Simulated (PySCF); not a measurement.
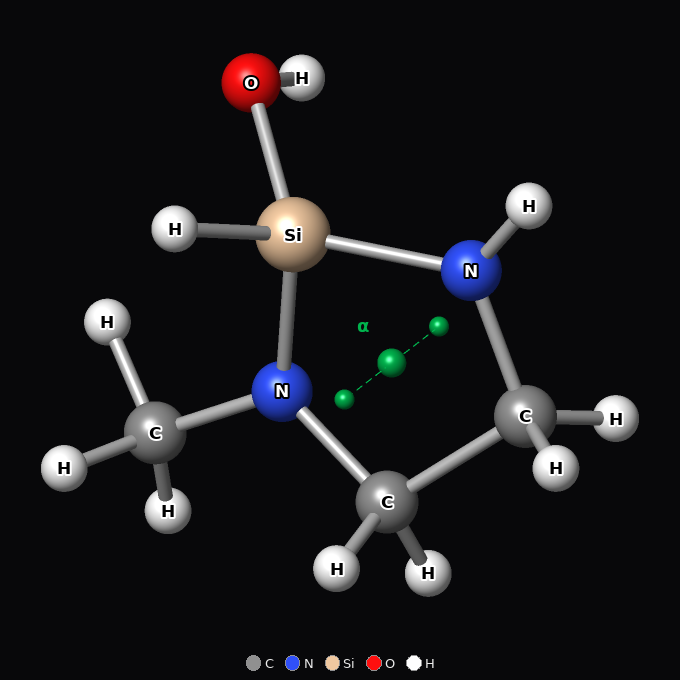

The small points mark where nucleus-independent chemical shifts (NICS) were computed: at the centre of each lettered ring and 1 Å above and below it. Geometry: a frame of a GFN2-xTB molecular-dynamics simulation, not a minimum. Properties computed with GIAO PBE0/pcSseg-1 NMR shielding, non-relativistic, gas phase (PySCF 2.14.0).

Give NICS(0), NICS(1) and the out-of-plane component NICS(1)zz for each ring (means of the two sides).

```tsv
ring	members	NICS(0)	NICS(1)	NICS(1)zz
α	C2N2Si	−7.3	−2.7	−1.7
```

Values in ppm.

What do the values say about the ring currents?

Ring α: weak, as in a non-aromatic ring. NICS is one index among several.

Cost: the PBE0/pcSseg-1 NMR shielding run behind this (17 atoms in its input) took 34 s of wall time on one thread of Arm Neoverse N1, with a peak memory of 0.82 GiB. The host was shared, so the time is rough.
